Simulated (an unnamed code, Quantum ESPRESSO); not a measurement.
# Charging Al(111), 4 layers, one monolayer of Na on fcc sites, part 2 of 6

Wanted: the capacitance of Al(111), 4 layers, one monolayer of Na on fcc sites by the effective screening medium.

Quantum ESPRESSO 7.5; plane-wave DFT, PBE, GBRV ultrasoft pseudopotentials; geometry by the unnamed code with PAW datasets.

So far. Step 2 (Geometry from the unnamed code): The relaxation lowers the energy by 41 meV an atom. Held were the atoms numbered 1 and 2; the forces quoted are those on the free ones.

### 3. Ground state: charge -0.0213 e

ESM with bc3 puts vacuum below and a metal electrode at the cell's upper end, z = c/2, which holds the counter charge and sets the zero of potential. tot_charge counts missing electrons, so a negative value adds electrons. The energies and forces that the log prints for charged cells are not used here.

Level of this step: plane-wave DFT, PBE, GBRV ultrasoft pseudopotentials (Quantum ESPRESSO 7.5).

The input, q0.in:

```
&control
  prefix = 'q0'
  outdir = './out'
  pseudo_dir = './pseudo'
  calculation = 'scf'
  tprnfor = .true.
/
&system
  ibrav = 0
  nat = 5
  ntyp = 2
  ecutwfc = 40
  ecutrho = 200
  occupations = 'smearing'
  smearing = 'mv'
  degauss = 0.02
  assume_isolated = 'esm'
  esm_bc = 'bc3'
  tot_charge = -0.0213
/
&electrons
  conv_thr = 1e-08
  mixing_beta = 0.4
  electron_maxstep = 120
  mixing_mode = 'local-TF'
/
ATOMIC_SPECIES
  Al  26.9815  al_pbe_v1.uspp.F.UPF
  Na  22.9898  na_pbe_v1.5.uspp.F.UPF
CELL_PARAMETERS angstrom
  2.86378246382125 0.00000000000000 0.00000000000000
  1.43189123191063 2.48010836458159 0.00000000000000
  0.00000000000000 0.00000000000000 25.01480577070000
ATOMIC_POSITIONS crystal
  Al  -0.000000000000 -0.000000000000 -0.083461359830
  Al  0.333333333333 0.333333333333 0.010014024870
  Al  0.666666666667 0.666666666667 0.101837059967
  Al  -0.000000000000 -0.000000000000 0.195082409904
  Na  0.333333333333 0.333333333333 0.309495495447
K_POINTS automatic
  12 12 1 0 0 0
```

Command:

```bash
$ OMP_NUM_THREADS=1 mpirun -n 2 pw.x -nk 2 -in q0.in > q0.out
```

The log of the run:

```text
Program PWSCF v.7.5 starts
[citation notice left out]

     Parallel version (MPI & OpenMP), running on       2 processor cores
     Number of MPI processes:                 2
     Threads/MPI process:                     1

     MPI processes distributed on     1 nodes
[...]
Current dimensions of program PWSCF are:
     Max number of different atomic species (ntypx) = 10
     Max number of k-points (npk) =  40000
     Max angular momentum in pseudopotentials (lmaxx) =  4
     Message from routine setup:
     using ibrav=0 with symmetry is DISCOURAGED, use correct ibrav instead

     K-points division:     npool     =       2
     Subspace diagonalization in iterative solution of the eigenvalue problem:
     a serial algorithm will be used

     G-vector sticks info
     --------------------
     sticks:   dense  smooth     PW     G-vecs:    dense   smooth      PW
     Sum         409     313    109                57153    40823    7657

     Using Slab Decomposition

     bravais-lattice index     =            0
     lattice parameter (alat)  =       5.4118  a.u.
     unit-cell volume          =    1198.9592 (a.u.)^3
     number of atoms/cell      =            5
     number of atomic types    =            2
     number of electrons       =        21.02
     number of Kohn-Sham states=           15
     kinetic-energy cutoff     =      40.0000  Ry
     charge density cutoff     =     200.0000  Ry
     scf convergence threshold =      1.0E-08
     mixing beta               =       0.4000
     number of iterations used =            8  local-TF  mixing
     Exchange-correlation=  SLA  PW   PBX  PBC
                           (   1   4   3   4   0   0   0)

     Effective Screening Medium Method
     =================================
     Boundary Conditions: Vacuum-Slab-Metal
     total charge in unit cell        =  -0.0213
     grid points for fit at edges     =        4

     celldm(1)=   5.411765  celldm(2)=   0.000000  celldm(3)=   0.000000
     celldm(4)=   0.000000  celldm(5)=   0.000000  celldm(6)=   0.000000

     crystal axes: (cart. coord. in units of alat)
               a(1) = (   1.000000   0.000000   0.000000 )
               a(2) = (   0.500000   0.866025   0.000000 )
               a(3) = (   0.000000   0.000000   8.734883 )

     reciprocal axes: (cart. coord. in units 2 pi/alat)
               b(1) = (  1.000000 -0.577350  0.000000 )
               b(2) = (  0.000000  1.154701  0.000000 )
               b(3) = (  0.000000  0.000000  0.114483 )

     PseudoPot. # 1 for Al read from file:
     ./pseudo/al_pbe_v1.uspp.F.UPF
     Pseudo is Ultrasoft + core correction, Zval =  3.0
     Generated by new atomic code, or converted to UPF format
     Using radial grid of  893 points,  3 beta functions with:
                l(1) =   0
                l(2) =   1
                l(3) =   2
     Q(r) pseudized with  8 coefficients,  rinner =    0.900   0.900   0.900
                                                       0.900   0.900

     PseudoPot. # 2 for Na read from file:
     ./pseudo/na_pbe_v1.5.uspp.F.UPF
     Pseudo is Ultrasoft, Zval =  9.0
     Generated by new atomic code, or converted to UPF format
     Using radial grid of  819 points,  5 beta functions with:
                l(1) =   0
                l(2) =   0
                l(3) =   1
                l(4) =   1
                l(5) =   2
     Q(r) pseudized with  8 coefficients,  rinner =    1.250   1.250   1.250
                                                       1.250   1.250

     atomic species   valence    mass     pseudopotential
     Al                3.00    26.98150     Al( 1.00)
     Na                9.00    22.98980     Na( 1.00)

      6 Sym. Ops. (no inversion) found

   Cartesian axes

     site n.     atom                  positions (alat units)
         1        Al     tau(   1) = (  -0.0000000  -0.0000000  -0.7290252  )
         2        Al     tau(   2) = (   0.5000000   0.2886751   0.0874713  )
         3        Al     tau(   3) = (   1.0000000   0.5773503   0.8895348  )
         4        Al     tau(   4) = (   0.0000000   0.0000000   1.7040221  )
         5        Na     tau(   5) = (   0.5000000   0.2886751   2.7034071  )

     number of k points=    19  Marzari-Vanderbilt smearing, width (Ry)=  0.0200
                       cart. coord. in units 2pi/alat
        k(    1) = (   0.0000000   0.0000000   0.0000000), wk =   0.0138889
        k(    2) = (   0.0000000   0.0962250   0.0000000), wk =   0.0833333
        k(    3) = (   0.0000000   0.1924501   0.0000000), wk =   0.0833333
        k(    4) = (   0.0000000   0.2886751   0.0000000), wk =   0.0833333
        k(    5) = (   0.0000000   0.3849002   0.0000000), wk =   0.0833333
        k(    6) = (   0.0000000   0.4811252   0.0000000), wk =   0.0833333
        k(    7) = (   0.0000000  -0.5773503   0.0000000), wk =   0.0416667
        k(    8) = (   0.0833333   0.1443376   0.0000000), wk =   0.0833333
        k(    9) = (   0.0833333   0.2405626   0.0000000), wk =   0.1666667
        k(   10) = (   0.0833333   0.3367877   0.0000000), wk =   0.1666667
[...]
k(   19) = (   0.3333333  -0.5773503   0.0000000), wk =   0.0277778

     Dense  grid:    57153 G-vectors     FFT dimensions: (  25,  25, 216)

     Smooth grid:    40823 G-vectors     FFT dimensions: (  24,  24, 192)

     Initial potential from superposition of free atoms

     starting charge      20.9838, renormalised to      21.0213

     negative rho (up, down):  2.361E-04 0.000E+00
     Starting wfcs are   21 randomized atomic wfcs

     Self-consistent Calculation

     iteration #  1     ecut=    40.00 Ry     beta= 0.40
     Davidson diagonalization with overlap
     ethr =  1.00E-02,  avg # of iterations =  5.2

     negative rho (up, down):  2.471E-05 0.000E+00

     total energy              =    -121.95944343 Ry
     estimated scf accuracy    <       0.61067108 Ry

     iteration #  2     ecut=    40.00 Ry     beta= 0.40
[...]
negative rho (up, down):  4.224E-08 0.000E+00

[...]
total energy              =    -122.02558123 Ry
     estimated scf accuracy    <       0.28785662 Ry

     iteration #  3     ecut=    40.00 Ry     beta= 0.40
[...]
negative rho (up, down):  1.159E-04 0.000E+00

[...]
iteration #  7     ecut=    40.00 Ry     beta= 0.40
[...]
negative rho (up, down):  1.306E-05 0.000E+00

[...]
total energy              =    -122.11071653 Ry
     estimated scf accuracy    <       0.00495625 Ry

     iteration #  8     ecut=    40.00 Ry     beta= 0.40
[...]
c_bands:  1 eigenvalues not converged
[...]
negative rho (up, down):  2.103E-05 0.000E+00

[...]
total energy              =    -122.10961704 Ry
     estimated scf accuracy    <       0.00332256 Ry

     iteration #  9     ecut=    40.00 Ry     beta= 0.40
[...]
c_bands:  1 eigenvalues not converged
     c_bands:  1 eigenvalues not converged
     c_bands:  1 eigenvalues not converged
     c_bands:  1 eigenvalues not converged
     c_bands:  1 eigenvalues not converged
[...]
negative rho (up, down):  4.278E-06 0.000E+00

[...]
total energy              =    -122.11031614 Ry
     estimated scf accuracy    <       0.00410310 Ry

     iteration # 10     ecut=    40.00 Ry     beta= 0.40
[...]
c_bands:  1 eigenvalues not converged
[...]
negative rho (up, down):  6.573E-06 0.000E+00

[...]
total energy              =    -122.11071338 Ry
     estimated scf accuracy    <       0.00664171 Ry

     iteration # 11     ecut=    40.00 Ry     beta= 0.40
[...]
negative rho (up, down):  1.268E-08 0.000E+00

[...]
total energy              =    -122.11045505 Ry
     estimated scf accuracy    <       0.00224501 Ry

     iteration # 12     ecut=    40.00 Ry     beta= 0.40
[...]
c_bands:  1 eigenvalues not converged
     c_bands:  1 eigenvalues not converged
[...]
negative rho (up, down):  2.279E-04 0.000E+00

[...]
total energy              =    -122.10981237 Ry
     estimated scf accuracy    <       0.00336226 Ry

     iteration # 13     ecut=    40.00 Ry     beta= 0.40
[...]
c_bands:  1 eigenvalues not converged
[...]
negative rho (up, down):  1.675E-03 0.000E+00

[...]
total energy              =    -122.10980693 Ry
     estimated scf accuracy    <       0.00211224 Ry

     iteration # 14     ecut=    40.00 Ry     beta= 0.40
[...]
c_bands:  2 eigenvalues not converged
[...]
negative rho (up, down):  1.258E-03 0.000E+00

[...]
total energy              =    -122.10946280 Ry
     estimated scf accuracy    <       0.00017472 Ry

[...]
iteration # 19     ecut=    40.00 Ry     beta= 0.40
[...]
c_bands:  1 eigenvalues not converged
     c_bands:  1 eigenvalues not converged
     c_bands:  1 eigenvalues not converged
     c_bands:  1 eigenvalues not converged
[...]
negative rho (up, down):  2.952E-05 0.000E+00

[...]
total energy              =    -122.10869020 Ry
     estimated scf accuracy    <       0.00001165 Ry

     iteration # 20     ecut=    40.00 Ry     beta= 0.40
[...]
negative rho (up, down):  1.441E-04 0.000E+00

[...]
total energy              =    -122.10869939 Ry
     estimated scf accuracy    <       0.00002997 Ry

     iteration # 21     ecut=    40.00 Ry     beta= 0.40
[...]
negative rho (up, down):  8.491E-05 0.000E+00

[...]
total energy              =    -122.10863067 Ry
     estimated scf accuracy    <       0.00000454 Ry

     iteration # 22     ecut=    40.00 Ry     beta= 0.40
[...]
negative rho (up, down):  7.688E-05 0.000E+00

[...]
total energy              =    -122.10863473 Ry
     estimated scf accuracy    <       0.00000130 Ry

     iteration # 23     ecut=    40.00 Ry     beta= 0.40
[...]
c_bands:  1 eigenvalues not converged
[...]
negative rho (up, down):  8.607E-05 0.000E+00

[...]
total energy              =    -122.10860939 Ry
     estimated scf accuracy    <       0.00000024 Ry

     iteration # 24     ecut=    40.00 Ry     beta= 0.40
[...]
negative rho (up, down):  1.027E-04 0.000E+00

[...]
total energy              =    -122.10861736 Ry
     estimated scf accuracy    <       0.00000019 Ry

     iteration # 25     ecut=    40.00 Ry     beta= 0.40
[...]
negative rho (up, down):  9.548E-05 0.000E+00

[...]
total energy              =    -122.10860212 Ry
     estimated scf accuracy    <       0.00000013 Ry

     iteration # 26     ecut=    40.00 Ry     beta= 0.40
[...]
negative rho (up, down):  9.588E-05 0.000E+00

[...]
End of self-consistent calculation

          k = 0.0000 0.0000 0.0000 (  5243 PWs)   bands (ev):

   -55.3252 -27.2135 -27.1224 -27.1224 -12.9381 -11.8829 -10.3109  -8.1735
    -6.0323  -4.4157  -2.6710  -0.7614   0.5246   1.6613   2.0449

          k = 0.0000 0.0962 0.0000 (  5205 PWs)   bands (ev):

   -55.3225 -27.2097 -27.1448 -27.1272 -12.7712 -11.7168 -10.1459  -8.0091
    -5.8691  -4.2454  -2.5160  -0.6025   0.6851   1.8201   2.2102

          k = 0.0000 0.1925 0.0000 (  5171 PWs)   bands (ev):

   -55.3152 -27.2057 -27.1992 -27.1401 -12.2715 -11.2194  -9.6521  -7.5177
    -5.3826  -3.7394  -2.0553  -0.1372   1.1515   2.2590   2.6667

          k = 0.0000 0.2887 0.0000 (  5135 PWs)   bands (ev):

   -55.3053 -27.2876 -27.1849 -27.1578 -11.4421 -10.3941  -8.8334  -6.7060
    -4.5819  -2.9169  -1.3376   0.0213   0.8136   1.1352   2.0032

          k = 0.0000 0.3849 0.0000 (  5124 PWs)   bands (ev):

   -55.2953 -27.3682 -27.1753 -27.1706 -10.2881  -9.2466  -7.6975  -5.5926
    -3.5112  -2.6076  -1.8071  -1.4323  -0.1609   0.0265   1.7562

          k = 0.0000 0.4811 0.0000 (  5068 PWs)   bands (ev):

   -55.2880 -27.4266 -27.1882 -27.1602  -8.8176  -7.7867  -6.2661  -5.0242
    -4.2827  -3.7068  -2.4114  -1.9558  -0.4422  -0.1865   1.2518

[...]
the Fermi energy is    -2.1334 ev

!    total energy              =    -122.10858325 Ry
     estimated scf accuracy    <          5.3E-09 Ry
     smearing contrib. (-TS)   =       0.00033489 Ry
     internal energy E=F+TS    =    -122.10891814 Ry

     The total energy is F=E-TS. E is the sum of the following terms:
     one-electron contribution =   -5255.40076571 Ry
     hartree contribution      =    2628.41706810 Ry
     xc contribution           =     -31.43030573 Ry
     ewald contribution        =    2536.30508520 Ry

     convergence has been achieved in  26 iterations

     negative rho (up, down):  9.588E-05 0.000E+00

     Forces acting on atoms (cartesian axes, Ry/au):

     atom    1 type  1   force =     0.00000000    0.00000000   -0.00023475
     atom    2 type  1   force =    -0.00000000   -0.00000000   -0.00014281
     atom    3 type  1   force =    -0.00000000   -0.00000000    0.00008768
     atom    4 type  1   force =     0.00000000    0.00000000   -0.00032796
     atom    5 type  2   force =    -0.00000000   -0.00000000   -0.00016337

     Total force =     0.000466     Total SCF correction =     0.000143
     SCF correction compared to forces is large: reduce conv_thr to get better values

[...]
=------------------------------------------------------------------------------=
   JOB DONE.
=------------------------------------------------------------------------------=
[...]
```

This step gave:

| Quantity | Value |
| --- | --- |
| Fermi energy | -2.133 eV |
| slope of the potential below | -0.007913 eV/Å |
| vacuum line at the lower end of the cell, over the Fermi level | 4.145 eV |
| slope of the potential above | -0.5157 eV/Å |
| vacuum line at the upper end of the cell, over the Fermi level | 2.141 eV |

The potential energy, planar mean oscillates, so the rows of the table below give means over windows of 2.32 Å about each position, cut where the curve ends. Its maxima inside the range that stand out by 2 % of the span (Å: eV): -0.9: -0.454, 1.4: -0.640, 3.7: -0.483, 6.4: 1.56, 7.8: 39.9. Its minima: -2.1: -14.1, 0.2: -14.2, 2.5: -14.2, 4.9: -14.1, 7.0: -0.889, 8.6: -1.18.

Electrostatic potential energy of an electron; zero at the Fermi level. The potential energy, planar mean by z; means over each step:

```
 z (Å)  potential energy, planar mean (eV)
-11.35                                4.14
 -9.03                                4.12
 -6.71                                4.10
 -4.39                                3.56
 -2.07                               -6.60
  0.25                               -6.80
  2.57                               -6.80
  4.89                               -6.60
  7.21                                13.9
  9.53                                1.94
 11.85                                2.62
```

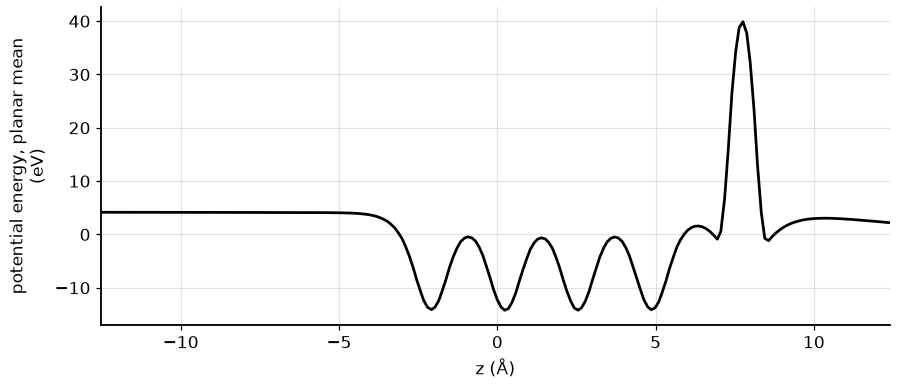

Potential energy, planar mean against z.

The run needed 26 iterations to bring the estimated error under 1e-08 Ry.

Inside the slab this potential holds the local part of the pseudopotentials, which can be repulsive at the nuclei; only its value in the vacuum has a meaning of its own.

Gauss's law asks for a slope of 180.95 q/A = -0.543 eV/Å in the gap; the run gives -0.516.

[end of part 2 of 6]

[Logs are printed without paths, hosts, clocks, repeated set-up lines and the standing remarks that a program may print on its own settings, such as how far it seeks lower states.]

[Hosts, paths, dates, database ids (printed as entryN), source tags and the programs' standing remarks are cut or masked in the printed files.]

[Maps of the electrostatic potential energy from the unnamed code leave out the sawtooth potential of an applied field or a dipole correction, so their vacuum need not be flat; planar profiles and work functions include it.]
